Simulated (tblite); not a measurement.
B$_{5}$H$_{8}$I: saddle-point search

System: B$_{5}$H$_{8}$I (nido-B5H9 (I for H, site b on B)).
Method: GFN2-xTB saddle search (eigenvector following) and harmonic vibrations, gas phase (tblite 0.8.0).

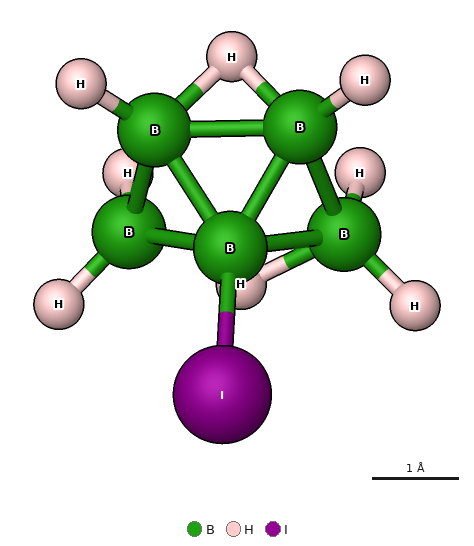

Fig. 1: The starting structure (ball-and-stick view, seen at a tilt).

### Input
```
{"job": {"xc": "GFN2-xTB", "basis": "xTB", "kind": "saddle"}, "charge": 0, "multiplicity": 1}
B     -1.089323     0.940721     0.294610
B      0.463491     0.592611     1.144505
B     -0.234931    -0.719093     0.441536
B      0.100638    -0.564284    -1.339900
B      1.317764    -0.400883     0.051477
H     -2.174376     0.934020     0.758269
H      0.707965     0.987902     2.215503
I     -1.278749    -2.414995     1.196736
H     -0.171095    -1.542332    -1.944226
H      2.346158    -0.952678     0.061526
H     -0.844106     1.936728    -0.291387
H      1.424565     0.890801     0.260699
H      0.484769     0.313984    -2.032411
H     -1.052770    -0.002500    -0.816936
```

The first line tells a small driver script what to run in tblite; the rest is the geometry in Å.

Hardware: 1 CPU thread, shared host.

Launched with:
```bash
OMP_NUM_THREADS=1 python <driver script> task.json out
```

### What the program printed
```
step      E/eV     max force
  0    -381.27687   0.1599
  1    -381.25024   0.0808
  2    -381.24456   0.0814
  3    -381.24520   0.0212
  4    -381.24531   0.0171
  5    -381.24539   0.0123
  6    -381.24542   0.0010
lowest wavenumbers (cm-1): -220.4 86.7 196.8 198.5 236.2 322.0
```

### Trajectory as extended XYZ (Å, eV, eV/Å), 7 frames, from step=0 to step=6
```
14
Properties=species:S:1:pos:R:3:forces:R:3 step=0 energy=-381.27687
B    -1.0893    0.9407    0.2946   -0.0100  -0.1300  -0.0910
B     0.4635    0.5926    1.1445    0.0300  -0.0200   0.0220
B    -0.2349   -0.7191    0.4415    0.0430  -0.0080   0.0680
B     0.1006   -0.5643   -1.3399   -0.0740   0.0360   0.0420
B     1.3178   -0.4009    0.0515    0.0280  -0.0080   0.0090
H    -2.1744    0.9340    0.7583   -0.0060  -0.1080  -0.0750
H     0.7080    0.9879    2.2155   -0.0340   0.0910   0.0070
I    -1.2787   -2.4150    1.1967   -0.0190   0.0050   0.0120
H    -0.1711   -1.5423   -1.9442   -0.0890   0.0420   0.0340
H     2.3462   -0.9527    0.0615    0.0320  -0.0040  -0.0860
H    -0.8441    1.9367   -0.2914    0.0510  -0.0290   0.0090
H     1.4246    0.8908    0.2607    0.0030  -0.0090   0.0200
H     0.4848    0.3140   -2.0324    0.0490  -0.0150   0.0450
H    -1.0528   -0.0025   -0.8169   -0.0040   0.1590  -0.0160
14
Properties=species:S:1:pos:R:3:forces:R:3 step=1 energy=-381.25024
B    -1.0852    0.9626    0.3254    0.0060   0.0120  -0.0680
B     0.4666    0.5949    1.1394    0.0110  -0.0010   0.0120
B    -0.2641   -0.6985    0.4044   -0.0070  -0.0090   0.0170
B     0.1411   -0.5752   -1.3520    0.0030   0.0500  -0.0230
B     1.3150   -0.4005    0.0517    0.0130  -0.0050  -0.0050
H    -2.1705    0.9476    0.7873    0.0010  -0.0450  -0.0400
H     0.7140    0.9779    2.2151   -0.0120   0.0390   0.0000
I    -1.3052   -2.3955    1.1768   -0.0040  -0.0170   0.0210
H    -0.1382   -1.5464   -1.9620   -0.0430   0.0230   0.0230
H     2.3398   -0.9604    0.0730    0.0130   0.0020  -0.0370
H    -0.8655    1.9207   -0.3336    0.0120  -0.0580   0.0550
H     1.4221    0.8949    0.2516    0.0040  -0.0050   0.0110
H     0.4553    0.3356   -2.0389    0.0140  -0.0500   0.0480
H    -1.0250   -0.0578   -0.7383   -0.0120   0.0630  -0.0140
14
Properties=species:S:1:pos:R:3:forces:R:3 step=2 energy=-381.24456
B    -1.0850    0.9805    0.3468    0.0020   0.0470  -0.0070
B     0.4697    0.5954    1.1346   -0.0040  -0.0020   0.0010
B    -0.2933   -0.6801    0.3768    0.0060  -0.0260   0.0330
B     0.1771   -0.5833   -1.3644    0.0490   0.0390  -0.0520
B     1.3078   -0.4016    0.0475    0.0120  -0.0030  -0.0130
H    -2.1732    0.9572    0.8004    0.0060  -0.0030  -0.0040
H     0.7201    0.9687    2.2136   -0.0010   0.0030  -0.0030
I    -1.3146   -2.3861    1.1718    0.0000  -0.0100   0.0100
H    -0.1147   -1.5513   -1.9717   -0.0020   0.0050   0.0080
H     2.3306   -0.9658    0.0814   -0.0020   0.0020   0.0000
H    -0.8774    1.9161   -0.3437   -0.0030  -0.0230   0.0250
H     1.4173    0.8986    0.2444    0.0030   0.0020   0.0040
H     0.4405    0.3438   -2.0496   -0.0090  -0.0490   0.0340
H    -1.0047   -0.0921   -0.6879   -0.0570   0.0170  -0.0340
14
Properties=species:S:1:pos:R:3:forces:R:3 step=3 energy=-381.24520
B    -1.0864    0.9881    0.3531    0.0070   0.0020   0.0040
B     0.4686    0.5947    1.1328   -0.0030   0.0010   0.0010
B    -0.2985   -0.6788    0.3730   -0.0070   0.0020  -0.0030
B     0.1865   -0.5857   -1.3696    0.0200  -0.0010  -0.0050
B     1.3055   -0.4013    0.0445    0.0070  -0.0020  -0.0020
H    -2.1725    0.9648    0.8105    0.0010  -0.0010  -0.0020
H     0.7211    0.9641    2.2127   -0.0010   0.0010  -0.0020
I    -1.3140   -2.3864    1.1734    0.0030  -0.0010   0.0020
H    -0.1019   -1.5562   -1.9736   -0.0030   0.0000   0.0010
H     2.3277   -0.9664    0.0845   -0.0010   0.0020  -0.0010
H    -0.8809    1.9193   -0.3412    0.0000  -0.0010   0.0040
H     1.4155    0.8995    0.2430    0.0010   0.0000   0.0020
H     0.4407    0.3410   -2.0542   -0.0030  -0.0060   0.0030
H    -1.0114   -0.0967   -0.6888   -0.0200   0.0050  -0.0050
14
Properties=species:S:1:pos:R:3:forces:R:3 step=4 energy=-381.24531
B    -1.0875    0.9849    0.3510   -0.0050  -0.0130   0.0090
B     0.4706    0.5942    1.1329    0.0000  -0.0070  -0.0020
B    -0.3000   -0.6767    0.3749   -0.0010   0.0020   0.0000
B     0.1895   -0.5858   -1.3699    0.0080   0.0050  -0.0090
B     1.3046   -0.4023    0.0429    0.0040   0.0000  -0.0010
H    -2.1734    0.9631    0.8091   -0.0010  -0.0020  -0.0020
H     0.7207    0.9653    2.2126    0.0000   0.0020   0.0010
I    -1.3132   -2.3858    1.1748    0.0000   0.0010   0.0000
H    -0.1002   -1.5576   -1.9714   -0.0030   0.0010   0.0010
H     2.3270   -0.9669    0.0831    0.0010   0.0000   0.0000
H    -0.8788    1.9202   -0.3353    0.0040   0.0140  -0.0090
H     1.4156    0.8997    0.2441    0.0000   0.0020   0.0010
H     0.4404    0.3402   -2.0569   -0.0020  -0.0080   0.0060
H    -1.0151   -0.0924   -0.6920   -0.0040   0.0030   0.0070
14
Properties=species:S:1:pos:R:3:forces:R:3 step=5 energy=-381.24539
B    -1.0902    0.9795    0.3480   -0.0040  -0.0020   0.0000
B     0.4752    0.5924    1.1333   -0.0010  -0.0030  -0.0020
B    -0.3032   -0.6725    0.3781    0.0020  -0.0030   0.0070
B     0.1963   -0.5855   -1.3710    0.0040   0.0060  -0.0100
B     1.3030   -0.4041    0.0392    0.0060   0.0010  -0.0010
H    -2.1769    0.9602    0.8044    0.0000   0.0020   0.0010
H     0.7217    0.9670    2.2126    0.0010   0.0000   0.0010
I    -1.3145   -2.3839    1.1756   -0.0010  -0.0010   0.0000
H    -0.0972   -1.5587   -1.9682    0.0000   0.0010  -0.0020
H     2.3259   -0.9680    0.0814    0.0000   0.0000   0.0030
H    -0.8751    1.9209   -0.3290    0.0010   0.0040  -0.0040
H     1.4149    0.9006    0.2451    0.0000   0.0010   0.0000
H     0.4368    0.3409   -2.0612   -0.0050  -0.0070   0.0080
H    -1.0168   -0.0889   -0.6884   -0.0030   0.0020   0.0000
14
Properties=species:S:1:pos:R:3:forces:R:3 step=6 energy=-381.24542
B    -1.0917    0.9770    0.3458    0.0000   0.0000   0.0000
B     0.4773    0.5915    1.1331    0.0000   0.0000   0.0000
B    -0.3046   -0.6711    0.3805    0.0000   0.0000   0.0000
B     0.2002   -0.5851   -1.3722    0.0000   0.0000  -0.0010
B     1.3025   -0.4052    0.0370    0.0000   0.0000   0.0000
H    -2.1783    0.9610    0.8026    0.0000   0.0000   0.0000
H     0.7229    0.9671    2.2123    0.0000   0.0000   0.0000
I    -1.3151   -2.3835    1.1772    0.0000   0.0000   0.0000
H    -0.0939   -1.5583   -1.9688    0.0000   0.0000   0.0000
H     2.3253   -0.9689    0.0826    0.0000   0.0000   0.0000
H    -0.8728    1.9202   -0.3278    0.0000   0.0000   0.0000
H     1.4147    0.9008    0.2453    0.0000   0.0000   0.0000
H     0.4324    0.3434   -2.0617    0.0000   0.0000   0.0000
H    -1.0186   -0.0888   -0.6859    0.0000   0.0000   0.0000
```

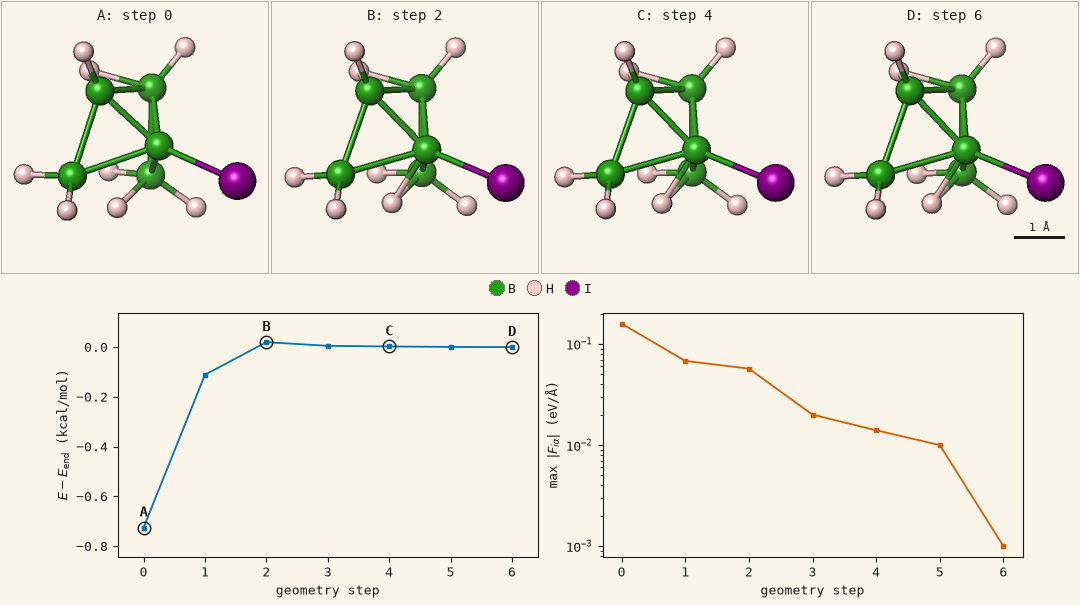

Fig. 2: Frames of the saddle-point search (ball-and-stick view, seen at a tilt) above the curves, on which the letters mark them (steps are counted from 0).

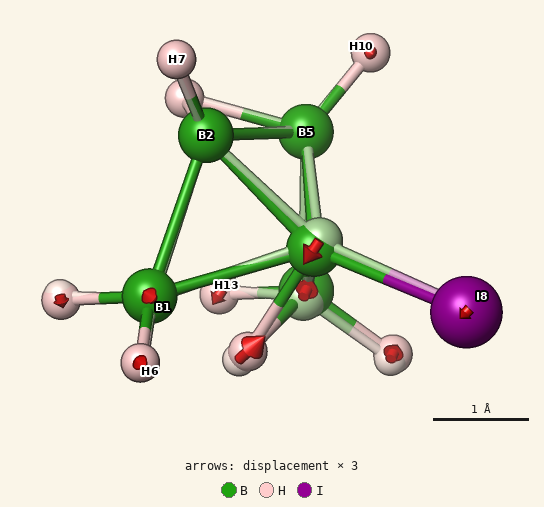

Fig. 3: Start (faint) and end (solid) with the displacements as red arrows, magnified 3 times (ball-and-stick view, seen at a tilt). The two geometries are laid on each other by the best rigid fit. Over 6 geometry steps the energy rises by 0.73 kcal/mol. The largest force component goes from 0.16 to 0.001 eV/Å. H14 moves most after the best rigid fit: 0.16 Å. Largest moves by element: H 0.16 Å, B 0.11 Å, I 0.05 Å. Among the contacts that change: B3–H14 1.663 → 1.409 Å, B4–H14 1.385 → 1.484 Å, B4–B5 1.856 → 1.798 Å, B1–B3 1.873 → 1.827 Å. Among the angles that change: B3–B4–H14 60.7° → 49.1°, B1–B3–B4 86.1° → 93.3°, B5–B4–H14 103.1° → 96.2°. (Atoms are counted from 1 in the order of the input.)

### Summary

- outcome: converged
- total energy: −381.2454 eV
- point group: Cs
- wall time: 2.1 s
- peak memory: 0.19 GiB

Hardware used: one thread of AMD EPYC 7R43. The machine was shared with other jobs.
